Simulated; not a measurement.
# Band structure of 1T-SiS₂ monolayer

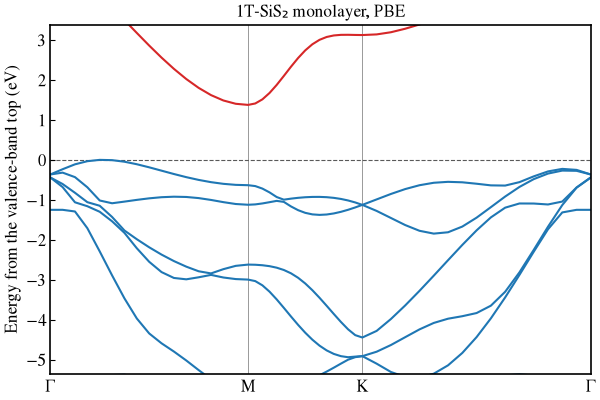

1T-SiS₂ monolayer, with a = 3.272 Å in the plane. The plot shows bands taken from a PBE calculation by the program (a plane-wave cutoff of 420 eV and 18 × 18 × 1 k-points). Zero is the top of the valence band.

Along this path the valence-band top lies between Γ and M (about 25 % of the way from Γ) and the conduction-band bottom at M. That makes an indirect gap of 1.38 eV. Vertical transitions start at 2.01 eV, at M. PBE as a rule gives too small a gap, so the measured one is probably larger.

Run time: 7.5 s on 2 threads of Arm Neoverse V2, shared host (SCF, bands and DOS, PBE-D3(BJ), SiS2, 3 atoms, k-mesh 18×18×1, cutoff 420 eV).
